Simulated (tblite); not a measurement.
## Geometry relaxation, with input and output: AlH$_{5}$SO$_{3}$ (part 1 of 3)

The run: geometry relaxation of AlH$_{5}$SO$_{3}$, SMILES [OH][Al-]([OH])([OH])[SH2+]. Method and program: GFN2-xTB, R-SCC (tblite 0.8.0).

The geometry comes from this level: PBE0-D4/def2-TZVP.

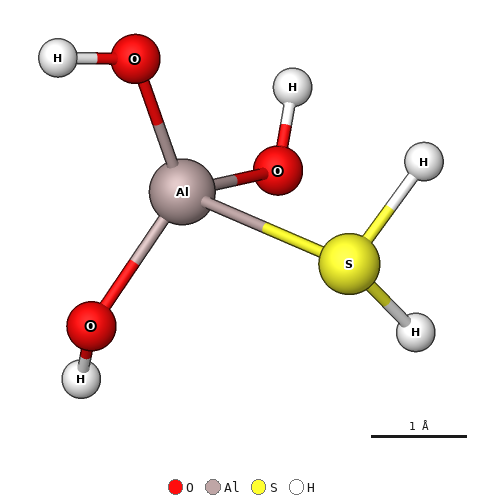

*The structure as given in the input (ball-and-stick view, seen at a tilt). Sticks mark near contacts.*

Bond lengths as drawn: Al–O 1.71 Å, Al–S 2.53 Å, H–O 0.96 Å and H–S 1.34 Å.

### Key numbers

```csv
quantity,value
outcome,converged
total energy,−19.250907 hartree
basis functions,35
largest force,0.002 eV/Å
HOMO,−11.04 eV
LUMO,−5.75 eV
dipole moment,1.55 D
hardware,"1 thread of Intel Xeon @ 2.70GHz, 189 GiB of memory available, shared host"
wall time,2.2 s
peak memory,0.081 GiB
```

### Input (calc.py)
```python
# GFN2-xTB geometry optimisation
import json
import numpy as np
from tblite.interface import Calculator
from tblite.interface import symbols_to_numbers
from scipy.optimize import minimize

symbols = list(map(str, np.loadtxt("input.xyz", skiprows=2, usecols=0, dtype=str, ndmin=1)))
numbers = np.array(symbols_to_numbers(symbols))
positions = np.loadtxt("input.xyz", skiprows=2, usecols=(1, 2, 3), ndmin=2) / 0.5291772

tb = Calculator("GFN2-xTB", numbers, positions, charge=0, uhf=0)
tb.set("verbosity", 0)
tb.set("accuracy", 0.01)
last, frames, energies, grads = [None], [], [], []

def fun(x):
    tb.update(x.reshape(-1, 3))
    last[0] = tb.singlepoint(last[0])
    return float(last[0].get('energy')), last[0].get('gradient').ravel()

def show(x):
    e, g = fun(x)
    frames.append(x.reshape(-1, 3).tolist())
    energies.append(e)
    grads.append(g.reshape(-1, 3).tolist())
    print(f"{len(energies) - 1:4d} {e:16.9f} {np.abs(g).max():12.3e} {np.linalg.norm(g):12.3e}")

print("step      energy/Eh       max grad     grad norm")
show(positions.ravel())
opt = minimize(fun, positions.ravel(), jac=True, method="BFGS", callback=show, options={"gtol": 3e-05, "maxiter": 500})
print("converged:", opt.success, "-", opt.message)
fun(opt.x)
sp = last[0]
final = opt.x.reshape(-1, 3)
print("final geometry (angstrom)")
for s, p in zip(symbols, final * 0.529177210903):
    print(f"{s:<2} {p[0]:12.6f} {p[1]:12.6f} {p[2]:12.6f}")
print(f"Total energy: {sp.get('energy'):.8f} Eh")
eps = np.atleast_2d(sp.get("orbital-energies")) * 27.211386
occ = np.atleast_2d(sp.get("orbital-occupations"))
filled = occ.sum(axis=0) if eps.shape[0] == 1 else occ[0]
homo = np.nonzero(filled > 0.5)[0].max()
print("  MO   occupation   energy/eV")
for i in range(max(0, homo - 4), min(eps.shape[1], homo + 5)):
    print(f"{i + 1:4d} {filled[i]:10.4f} {eps[0, i]:12.4f}")
mu = sp.get("dipole") * 2.541746
print(f"dipole: {np.linalg.norm(mu):.4f} D, components " + " ".join(f"{c:.4f}" for c in mu))
q = sp.get("charges")
print("Charges:", " ".join(f"{s}{i + 1}={c:+.4f}" for i, (s, c) in enumerate(zip(symbols, q))))
out = {k: np.asarray(sp.get(k)).tolist() for k in ("energy", "gradient", "charges", "dipole", "orbital-energies", "orbital-occupations")}
out.update(symbols=symbols, positions=(positions * 0.529177210903).tolist(), final=final.tolist(), frames=frames, step_energies=energies, grads=grads, success=bool(opt.success))
json.dump(out, open("results.json", "w"))
```

### File input.xyz
```
10

O     -1.809600    -0.372400    -0.491500
Al    -0.258200    -0.465500     0.221000
O     -0.101700    -0.405000     1.921700
O      0.972000    -1.252000    -0.673100
S      0.425500     1.929400    -0.216200
H     -2.595400    -0.309500     0.048000
H      0.548100    -0.940500     2.372700
H      0.756500    -1.740800    -1.465200
H      1.746600     1.688300    -0.159400
H      0.399300     1.816800    -1.554900
```

Run as:
```bash
python calc.py
```

### What the program printed
```
step      energy/Eh       max grad     grad norm
   0    -19.243279696    1.236e-02    3.143e-02
   1    -19.244146910    1.131e-02    2.476e-02
   2    -19.245447631    5.682e-03    1.413e-02
   3    -19.245973119    4.760e-03    1.122e-02
   4    -19.246104318    5.005e-03    1.063e-02
   5    -19.246343412    5.036e-03    1.022e-02
   6    -19.246759166    4.689e-03    1.200e-02
   7    -19.247407044    7.077e-03    1.809e-02
   8    -19.248061355    1.082e-02    2.558e-02
   9    -19.248593053    1.025e-02    2.342e-02
  10    -19.249315826    6.704e-03    1.255e-02
  11    -19.249541200    4.456e-03    8.367e-03
  12    -19.249631498    3.640e-03    8.609e-03
  13    -19.249784049    4.106e-03    9.303e-03
  14    -19.250002370    4.697e-03    1.030e-02
  15    -19.250120877    3.171e-03    6.907e-03
  16    -19.250181455    2.607e-03    7.546e-03
  17    -19.250241252    2.192e-03    5.677e-03
  18    -19.250295632    2.087e-03    4.758e-03
  19    -19.250347933    2.233e-03    4.600e-03
  20    -19.250394439    1.446e-03    3.553e-03
  21    -19.250415888    1.095e-03    3.328e-03
  22    -19.250434142    1.237e-03    3.416e-03
  23    -19.250464979    1.390e-03    4.261e-03
  24    -19.250516235    2.077e-03    4.653e-03
  25    -19.250590088    2.742e-03    5.193e-03
  26    -19.250632964    2.624e-03    4.488e-03
  27    -19.250653336    2.068e-03    3.433e-03
  28    -19.250677357    1.554e-03    3.302e-03
  29    -19.250700921    2.087e-03    3.932e-03
  30    -19.250739785    2.386e-03    4.689e-03
  31    -19.250796057    2.233e-03    4.787e-03
  32    -19.250833726    1.417e-03    3.092e-03
  33    -19.250847317    3.816e-04    1.074e-03
  34    -19.250849120    3.532e-04    8.415e-04
  35    -19.250850236    3.202e-04    8.940e-04
  36    -19.250852213    3.733e-04    1.012e-03
  37    -19.250855711    4.804e-04    1.197e-03
  38    -19.250861573    6.804e-04    1.420e-03
  39    -19.250869751    8.349e-04    1.623e-03
  40    -19.250874392    7.090e-04    1.413e-03
  41    -19.250877813    4.266e-04    1.111e-03
  42    -19.250880024    3.887e-04    9.963e-04
  43    -19.250882061    4.594e-04    1.064e-03
  44    -19.250884848    6.150e-04    1.140e-03
  45    -19.250887753    5.877e-04    9.206e-04
  46    -19.250889359    2.879e-04    6.127e-04
  47    -19.250889891    1.686e-04    4.535e-04
  48    -19.250890232    1.581e-04    4.668e-04
  49    -19.250890805    2.151e-04    5.559e-04
  50    -19.250891779    3.590e-04    6.842e-04
  51    -19.250893332    4.805e-04    8.053e-04
  52    -19.250895107    4.749e-04    7.716e-04
  53    -19.250895903    3.019e-04    5.661e-04
  54    -19.250896455    2.743e-04    4.378e-04
  55    -19.250896797    2.789e-04    4.866e-04
  56    -19.250897376    2.855e-04    6.028e-04
  57    -19.250898355    3.507e-04    7.431e-04
  58    -19.250899898    4.508e-04    8.360e-04
  59    -19.250901486    3.977e-04    6.914e-04
  60    -19.250902091    2.147e-04    3.838e-04
  61    -19.250902320    6.776e-05    1.746e-04
  62    -19.250902366    7.663e-05    1.715e-04
  63    -19.250902441    8.432e-05    1.986e-04
  64    -19.250902570    8.976e-05    2.440e-04
  65    -19.250902799    1.278e-04    2.998e-04
  66    -19.250903192    1.623e-04    3.581e-04
  67    -19.250903802    1.940e-04    3.965e-04
  68    -19.250904344    1.781e-04    3.485e-04
  69    -19.250904577    1.205e-04    2.553e-04
  70    -19.250904719    7.444e-05    2.036e-04
  71    -19.250904791    9.903e-05    2.093e-04
  72    -19.250904909    1.319e-04    2.275e-04
  73    -19.250905107    1.546e-04    2.526e-04
  74    -19.250905413    1.526e-04    2.646e-04
  75    -19.250905710    9.890e-05    2.108e-04
  76    -19.250905826    5.962e-05    1.331e-04
  77    -19.250905865    3.183e-05    8.342e-05
  78    -19.250905876    3.223e-05    8.205e-05
  79    -19.250905894    3.270e-05    8.848e-05
  80    -19.250905924    4.333e-05    1.070e-04
  81    -19.250905978    5.875e-05    1.426e-04
  82    -19.250906075    7.772e-05    1.918e-04
  83    -19.250906240    1.041e-04    2.579e-04
  84    -19.250906493    1.397e-04    3.222e-04
  85    -19.250906736    1.481e-04    3.128e-04
  86    -19.250906882    1.018e-04    2.075e-04
  87    -19.250906957    4.231e-05    7.885e-05
  88    -19.250906969    2.935e-05    5.647e-05
converged: True - Optimization terminated successfully.
final geometry (angstrom)
O     -1.831427    -0.341920    -0.348052
Al    -0.272253    -0.495485     0.218148
O      0.071237    -0.500219     1.836273
O      0.869759    -1.037617    -0.880448
S      0.463396     1.881329    -0.181292
H     -2.726393    -0.227481    -0.071173
H      0.477562    -0.719523     2.657126
H      1.019006    -1.667771    -1.567086
H      1.699393     1.399432    -0.179569
H      0.312820     1.658057    -1.480827
Total energy: -19.25090697 Eh
  MO   occupation   energy/eV
  12     2.0000     -11.8620
  13     2.0000     -11.7385
  14     2.0000     -11.7049
  15     2.0000     -11.5062
  16     2.0000     -11.0365
  17     0.0000      -5.7473
  18     0.0000      -4.2652
  19     0.0000      -2.6165
  20     0.0000      -1.2079
dipole: 1.5535 D, components 1.2544 0.2185 -0.8900
Charges: O1=-0.5040 Al2=+0.4082 O3=-0.5040 O4=-0.5151 S5=-0.1402 H6=+0.2953 H7=+0.2951 H8=+0.2939 H9=+0.1861 H10=+0.1848
```

### Trajectory as extended XYZ (Å, eV, eV/Å), 46 of the 89 frames kept, from step=0 to step=88
```
10
Properties=species:S:1:pos:R:3:forces:R:3 step=0 energy=-523.63632
O    -1.8096   -0.3724   -0.4915    0.3244   0.0563   0.6351
Al   -0.2582   -0.4655    0.2210   -0.2006  -0.4714   0.1455
O    -0.1017   -0.4050    1.9217    0.3361  -0.2950  -0.6136
O     0.9720   -1.2520   -0.6731   -0.6356   0.2221  -0.1005
S     0.4255    1.9294   -0.2162    0.2807   0.0323  -0.2364
H    -2.5954   -0.3095    0.0480    0.1920   0.0273  -0.3474
H     0.5481   -0.9405    2.3727   -0.2686   0.3134   0.0077
H     0.7565   -1.7408   -1.4652    0.2494   0.1710   0.2643
H     1.7466    1.6883   -0.1594   -0.2808  -0.0171  -0.0188
H     0.3993    1.8168   -1.5549    0.0031  -0.0388   0.2641
10
Properties=species:S:1:pos:R:3:forces:R:3 step=2 energy=-523.69531
O    -1.7957   -0.3706   -0.4708    0.1968   0.0343   0.2325
Al   -0.2650   -0.4823    0.2257   -0.0631  -0.2402   0.0226
O    -0.0919   -0.4137    1.8987    0.1094  -0.0837  -0.2922
O     0.9502   -1.2420   -0.6738   -0.2743   0.2088   0.0191
S     0.4336    1.9310   -0.2229   -0.0489   0.0787   0.0580
H    -2.5920   -0.3081    0.0373   -0.1258   0.0621  -0.1385
H     0.5411   -0.9311    2.3754    0.0004   0.1071   0.1996
H     0.7650   -1.7368   -1.4593    0.1705  -0.0219  -0.0650
H     1.7382    1.6871   -0.1602    0.0158  -0.0766  -0.0281
H     0.3996    1.8151   -1.5469    0.0192  -0.0686  -0.0081
10
Properties=species:S:1:pos:R:3:forces:R:3 step=4 energy=-523.71318
O    -1.7845   -0.3683   -0.4532   -0.1301   0.0358  -0.0005
Al   -0.2701   -0.4980    0.2285    0.0113  -0.0163  -0.0259
O    -0.0826   -0.4211    1.8798    0.0770  -0.0271   0.1065
O     0.9312   -1.2310   -0.6753    0.0410   0.0292  -0.1449
S     0.4354    1.9347   -0.2237   -0.1186   0.0588   0.1195
H    -2.5949   -0.3050    0.0268   -0.2131   0.0761  -0.0859
H     0.5377   -0.9224    2.3841    0.0753   0.0573   0.2574
H     0.7757   -1.7354   -1.4586    0.1622  -0.0550  -0.1354
H     1.7350    1.6837   -0.1616    0.0816  -0.0873  -0.0207
H     0.4004    1.8116   -1.5437    0.0135  -0.0717  -0.0701
10
Properties=species:S:1:pos:R:3:forces:R:3 step=6 energy=-523.73100
O    -1.7872   -0.3642   -0.4412   -0.1723   0.0212  -0.0439
Al   -0.2728   -0.5092    0.2287   -0.0213   0.1024   0.0370
O    -0.0705   -0.4284    1.8754    0.0627  -0.0271   0.1470
O     0.9217   -1.2223   -0.6873    0.1447  -0.0232  -0.1779
S     0.4293    1.9407   -0.2168    0.1384  -0.0690  -0.1149
H    -2.6110   -0.2977    0.0134   -0.2135   0.0764  -0.0660
H     0.5400   -0.9121    2.4073    0.0788   0.0527   0.2411
H     0.7942   -1.7380   -1.4670    0.1480  -0.0667  -0.1676
H     1.7377    1.6755   -0.1639   -0.1449  -0.0308   0.0091
H     0.4017    1.8045   -1.5456   -0.0205  -0.0358   0.1361
10
Properties=species:S:1:pos:R:3:forces:R:3 step=8 energy=-523.76643
O    -1.8047   -0.3502   -0.4028   -0.3071  -0.0103   0.0035
Al   -0.2830   -0.5401    0.2316   -0.0333   0.3041   0.1170
O    -0.0262   -0.4553    1.8685    0.1618  -0.1433   0.2749
O     0.8969   -1.1950   -0.7357    0.1899  -0.1689  -0.3059
S     0.4186    1.9552   -0.2022    0.5566  -0.3738  -0.5094
H    -2.6726   -0.2702   -0.0345    0.0158   0.0486  -0.0929
H     0.5498   -0.8742    2.4936   -0.0887   0.1568  -0.0172
H     0.8623   -1.7488   -1.5019    0.1063   0.0586  -0.0201
H     1.7375    1.6477   -0.1702   -0.4927   0.0815   0.0948
H     0.4044    1.7797   -1.5433   -0.1085   0.0467   0.4553
10
Properties=species:S:1:pos:R:3:forces:R:3 step=10 energy=-523.80057
O    -1.8282   -0.3394   -0.3707   -0.0034  -0.0530   0.0459
Al   -0.2905   -0.5543    0.2366    0.0548   0.2696   0.0256
O     0.0154   -0.4826    1.8716    0.0113  -0.0690  -0.0388
O     0.8807   -1.1771   -0.7839   -0.0399  -0.0082  -0.0263
S     0.4260    1.9524   -0.2053    0.2336  -0.3447  -0.2143
H    -2.7217   -0.2458   -0.0765    0.0410   0.0316  -0.0256
H     0.5544   -0.8375    2.5623   -0.0312   0.0826  -0.0336
H     0.9213   -1.7549   -1.5311    0.0366   0.0663  -0.0076
H     1.7234    1.6271   -0.1714   -0.1892   0.0132   0.1042
H     0.4023    1.7609   -1.5285   -0.1138   0.0117   0.1705
10
Properties=species:S:1:pos:R:3:forces:R:3 step=12 energy=-523.80916
O    -1.8325   -0.3389   -0.3613    0.0562  -0.0412   0.0392
Al   -0.2903   -0.5488    0.2381    0.0741   0.1872  -0.0655
O     0.0252   -0.4912    1.8699   -0.0167  -0.0242  -0.0628
O     0.8746   -1.1726   -0.7948   -0.0827   0.0429   0.0369
S     0.4336    1.9404   -0.2115   -0.1360  -0.1796   0.1200
H    -2.7310   -0.2393   -0.0869    0.0291   0.0275  -0.0071
H     0.5541   -0.8262    2.5764   -0.0037   0.0560  -0.0069
H     0.9357   -1.7537   -1.5376    0.0186   0.0628  -0.0013
H     1.7157    1.6224   -0.1681    0.1406  -0.0828   0.0712
H     0.3979    1.7567   -1.5210   -0.0795  -0.0485  -0.1236
10
Properties=species:S:1:pos:R:3:forces:R:3 step=14 energy=-523.81925
O    -1.8330   -0.3421   -0.3518   -0.0462   0.0207   0.0393
Al   -0.2842   -0.5261    0.2351    0.0203   0.0047  -0.0819
O     0.0312   -0.4999    1.8647    0.0732  -0.0134   0.0853
O     0.8654   -1.1666   -0.8020   -0.0268   0.0092  -0.0634
S     0.4337    1.9129   -0.2114   -0.2415  -0.0355   0.2154
H    -2.7370   -0.2314   -0.0957    0.1124   0.0060  -0.0227
H     0.5543   -0.8126    2.5881   -0.0731   0.0837  -0.1001
H     0.9492   -1.7481   -1.5442   -0.0019   0.1130   0.0826
H     1.7164    1.6128   -0.1589    0.2076  -0.1131   0.0143
H     0.3871    1.7500   -1.5209   -0.0241  -0.0752  -0.1688
10
Properties=species:S:1:pos:R:3:forces:R:3 step=16 energy=-523.82412
O    -1.8341   -0.3433   -0.3428   -0.0787   0.0552   0.0245
Al   -0.2798   -0.5107    0.2315   -0.0237  -0.1226  -0.0088
O     0.0382   -0.5067    1.8612    0.0951   0.0094   0.0959
O     0.8573   -1.1600   -0.8102    0.0205   0.0081  -0.1017
S     0.4281    1.8916   -0.2059   -0.0762   0.0071   0.0793
H    -2.7419   -0.2243   -0.1040    0.1288  -0.0075  -0.0190
H     0.5540   -0.7993    2.5986   -0.0951   0.0809  -0.1341
H     0.9618   -1.7418   -1.5493   -0.0118   0.1106   0.0948
H     1.7212    1.6015   -0.1519    0.0360  -0.0777  -0.0171
H     0.3784    1.7419   -1.5240    0.0051  -0.0634  -0.0138
10
Properties=species:S:1:pos:R:3:forces:R:3 step=18 energy=-523.82723
O    -1.8362   -0.3390   -0.3334   -0.0157   0.0260  -0.0173
Al   -0.2824   -0.5198    0.2317    0.0001  -0.0385   0.0360
O     0.0489   -0.5104    1.8586    0.0252   0.0293   0.0036
O     0.8513   -1.1518   -0.8211    0.0303   0.0393  -0.0364
S     0.4234    1.8892   -0.2002    0.0851  -0.0659  -0.0561
H    -2.7463   -0.2192   -0.1130    0.0372   0.0005   0.0133
H     0.5517   -0.7880    2.6079   -0.0378   0.0404  -0.0602
H     0.9734   -1.7374   -1.5517   -0.0049   0.0463   0.0147
H     1.7221    1.5915   -0.1523   -0.1073  -0.0375  -0.0003
H     0.3772    1.7335   -1.5233   -0.0122  -0.0398   0.1027
```
